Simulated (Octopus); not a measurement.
# LiH (SMILES [LiH]) at PBE (scalar, in the pseudopotentials, pseudodojo_pbe potentials, pseudopotentials pseudodojo_pbe, grid spacing 0.15 angstrom)

Aim: the energy change on altering one bond length of LiH at PBE (scalar, in the pseudopotentials, pseudodojo_pbe potentials, pseudopotentials pseudodojo_pbe, grid spacing 0.15 angstrom), from 2 runs. 

Program for the calculation: Octopus 16.4.

14 further runs of the same task are left out: 7 that didn't finish, 7 set aside as unsound or not needed.

**1. The structure to begin with**

LiH: 2 atoms, total charge 0, spin state singlet. As SMILES, `[LiH]`. The bond length is the measured one.

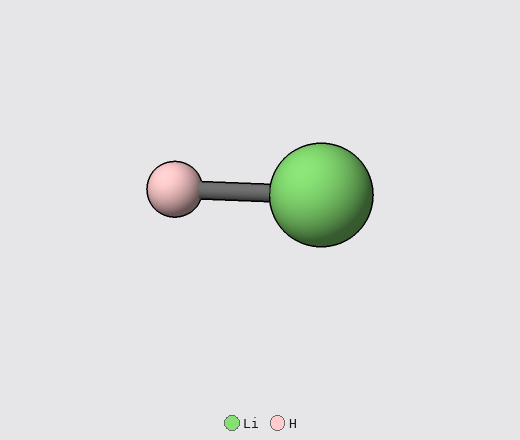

Viewed from a chosen angle; lithium green, hydrogen pink.

**2. Energy and forces at PBE (scalar, in the pseudopotentials, pseudodojo_pbe potentials, pseudopotentials pseudodojo_pbe, grid spacing 0.15 angstrom)**

File geometry.xyz:

```xyz
2

Li     0.000000     0.000000    -0.797850
H      0.000000     0.000000     0.797850
```

On the command line:

```sh
$ OMP_NUM_THREADS=1 octopus > gs.log
```

What it wrote:

```text
Version                : 16.4
[... 132 lines left out ...]
Converged eigenvectors: 0
#  State  Eigenvalue [eV]  Occupation    Error
[... 6 lines left out ...]
Converged eigenvectors: 0
#  State  Eigenvalue [eV]  Occupation    Error
[... 67 lines left out ...]
Converged eigenvectors: 0
#  State  Eigenvalue [eV]  Occupation    Error
[... 6 lines left out ...]
Converged eigenvectors: 0
#  State  Eigenvalue [eV]  Occupation    Error
[... 3 lines left out ...]
Info: SCF converged in   24 iterations
[... 1 line left out ...]
**   Some of the states are not fully converged!
[... 1 line left out ...]
Octopus emitted 2 warnings.
```

It took 10 s on 1 thread of Arm Neoverse V2, shared host; peak memory 0.15 GiB.

**3. The distorted shape**

File geometry.xyz:

```xyz
2

Li     0.000000     0.000000    -1.436150
H      0.000000     0.000000     1.436150
```

On the command line:

```sh
$ OMP_NUM_THREADS=1 octopus > gs.log
```

What it wrote:

```text
Version                : 16.4
[... 102 lines left out ...]
** Warning:
[... 29 lines left out ...]
Converged eigenvectors: 0
#  State  Eigenvalue [eV]  Occupation    Error
[... 6 lines left out ...]
Converged eigenvectors: 0
#  State  Eigenvalue [eV]  Occupation    Error
[... 68 lines left out ...]
Converged eigenvectors: 2
#  State  Eigenvalue [eV]  Occupation    Error
[... 6 lines left out ...]
Converged eigenvectors: 2
#  State  Eigenvalue [eV]  Occupation    Error
[... 3 lines left out ...]
Info: SCF converged in   36 iterations
[... 1 line left out ...]
Octopus emitted 1 warning.
```

It took 18 s on 1 thread of Arm Neoverse V2, shared host; peak memory 0.16 GiB.

**4. What came out**

Level: PBE (scalar, in the pseudopotentials, pseudodojo_pbe potentials, pseudopotentials pseudodojo_pbe, grid spacing 0.15 angstrom).

| quantity | value |
| --- | --- |
| first shape: total energy | -7.73213 Eh |
| first shape: dipole moment | 5.62 D |
| first shape: HOMO energy | -4.34 eV |
| first shape: largest force on an atom | 0.062 eV/Å |
| distorted shape: total energy | -7.67714 Eh |
| distorted shape: dipole moment | 7.58 D |
| distorted shape: HOMO energy | -3.87 eV |
| distorted shape: largest force on an atom | 1.198 eV/Å |
| energy change with the Li1–H2 bond stretched from 1.596 to 2.872 Å | 1.496 eV |

What this shows: One bond (distorted shape) is far stretched, which a spin-restricted single reference describes badly; a broken-symmetry solution may lie lower. With the Li1–H2 bond stretched from 1.596 to 2.872 Å the energy rises by 1.50 eV (35 kcal/mol). The first shape isn't relaxed at this level, so the change isn't measured from a minimum. A restricted reference can't describe the breaking bond well at this length.
